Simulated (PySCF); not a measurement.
# C4H15NOSi3: what the fields show

```xyz
24

C     3.1164    1.7699   -0.1259
N     2.3953    0.6305   -0.6384
Si    1.0101   -0.0364    0.1505
C     0.4433   -1.4673   -0.9601
Si   -1.2280   -2.1832   -0.4410
C    -2.5134   -0.7883   -0.3826
Si   -2.0092    0.6673    0.7277
O    -1.8294    0.1920    2.2788
C    -0.3066    1.3266    0.2449
H     3.8413    1.4959    0.6492
H     2.4032    2.4659    0.3077
H     3.6504    2.2752   -0.9335
H     3.0163   -0.0174   -1.0994
H     1.2797   -0.5529    1.5091
H     1.1905   -2.2583   -0.9486
H     0.3828   -1.1220   -1.9911
H    -1.6640   -3.2130   -1.4044
H    -1.1211   -2.8307    0.8766
H    -2.6828   -0.4222   -1.3930
H    -3.4693   -1.1902   -0.0483
H    -3.0462    1.7157    0.6699
H    -2.4886   -0.3493    2.7030
H    -0.3773    1.8348   -0.7149
H    -0.0050    2.0772    0.9714
```

Geometry: GFN2-xTB.

Theory: PySCF, PBE0/pcSseg-1, SCF density, gas phase, non-relativistic.

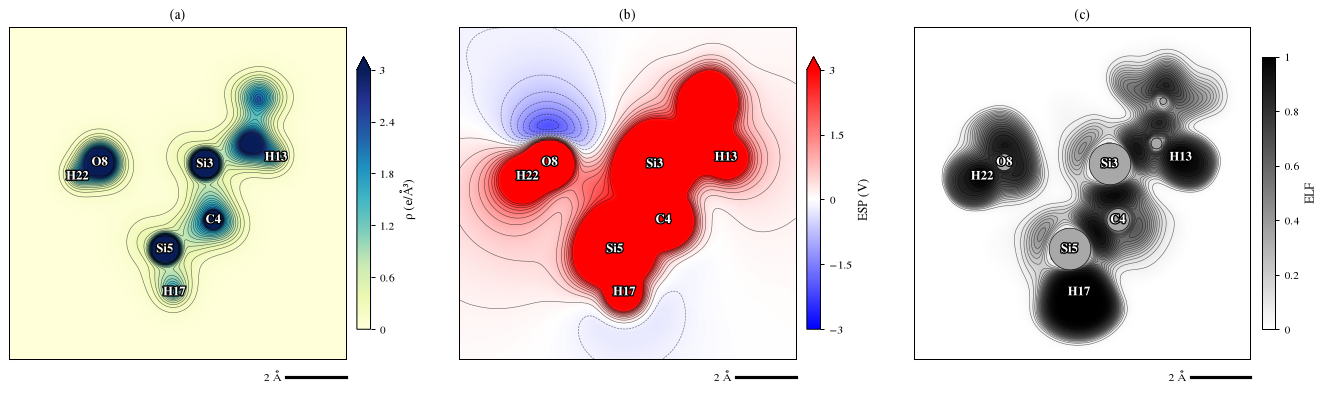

Figure 1. (a) total electron density; (b) electrostatic potential; (c) electron localisation function on the plane of atoms Si3, C4 and Si5. Grey discs cover the atomic cores in the ELF map.

**What does the map show?**

- Atoms in the plane: Si, C, O and H.
- C–Si (1.90 Å): the density is about 0.91 e/Å³ at the midpoint; the ELF peaks at about 0.95 between the atoms, as expected for a shared electron pair.
- O–H (0.95 Å): ρ is about 3.7 e/Å³ halfway; the ELF climbs to about 1 towards the hydrogen, as it does in any bond to H; a covalent bond by its length.
- The ELF also peaks beside O8, away from the bonds: lone-pair regions.
- In this plane, outside the dense part of the molecule, the potential is most negative (−2.0 V) near O8.

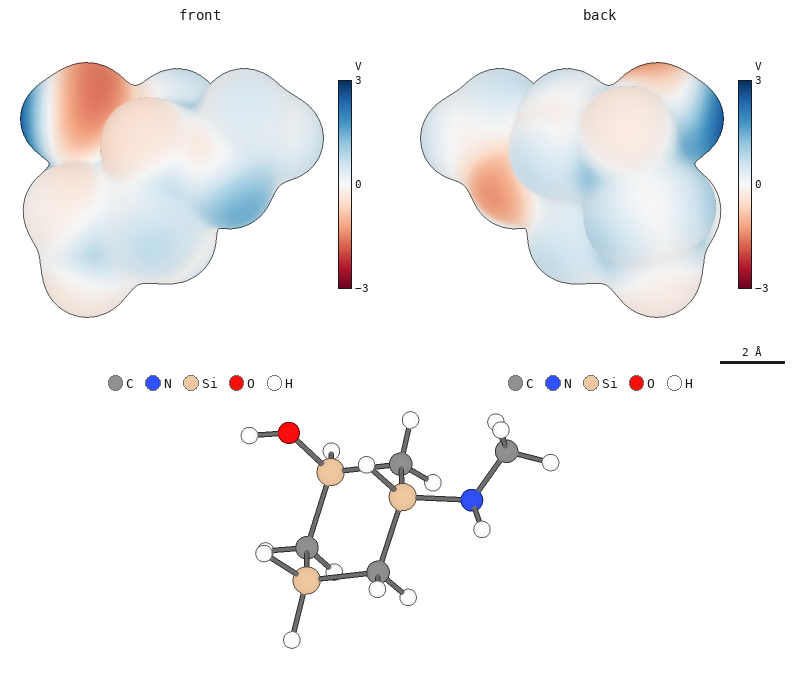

Figure 2. The molecular electrostatic potential painted on the density surface at 0.002 e/bohr³, seen from the front and from behind; the colour scale runs from red (negative) to blue (positive). The bare structure is drawn below in the same view.

**Describe the electrostatic potential map.**

The most negative region (about −1.6 V) lies over O8, the most positive (about +2.3 V) over H22. O8 is a likely acceptor of a hydrogen bond.

The PBE0/pcSseg-1 NMR shielding run behind this (24 atoms in its input) took 3.1 min of wall time on one thread of Intel Xeon at 2.5 GHz, with a peak memory of 1.2 GiB. The host was shared with other jobs, which can slow a run.
